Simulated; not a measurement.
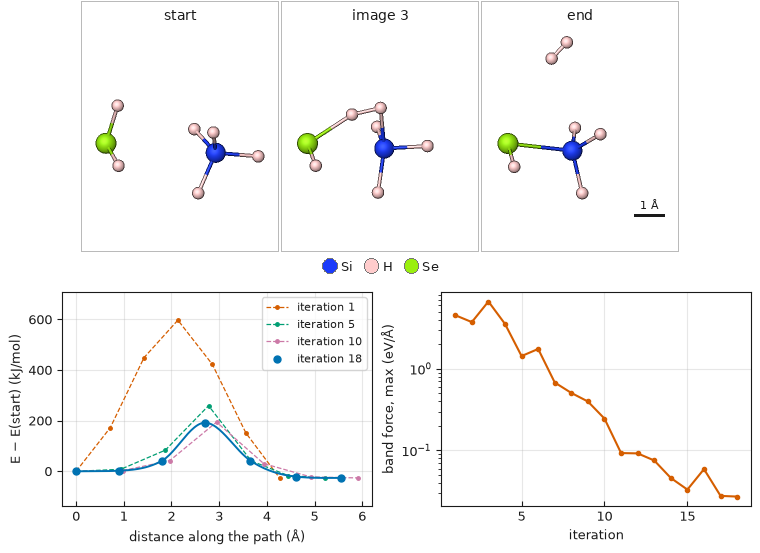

A search for the minimum-energy path of SiH6Se, made up of SiH4 and H₂Se by the nudged elastic band. Images are numbered from 0 (start) to 6 (end). The plot follows the band through its iterations. A ball-and-stick model, seen at a tilt.

Method: RKS PBE0-D4/def2-SVP. Set-up: 5 movable images; climbing image.

Q: Did the band converge, and can the barrier be trusted?

A: The run is converged, with reservations. The band converged in 18 iterations. The largest component of the band force went from 4.5 to 0.027 eV/Å. The climbing image converged on the top of the path. The largest force component is 0.15 eV/Å at the start and 0.52 eV/Å at the end; unless such forces sit on atoms held in place, that end is no minimum, and the barrier measured from it can be far off. The first iteration put the highest image at 597.2 kJ/mol. Forward barrier 191.9 kJ/mol, backward barrier 218.1 kJ/mol, with image 3 at the top; the reaction energy is −26.1 kJ/mol.

Limits of the set-up: the start holds two separate molecules, 3.4 Å apart at their closest, whose relative position is a soft coordinate.

Cost: 2.5 min on 2 threads of Arm Neoverse V1 (shared host).
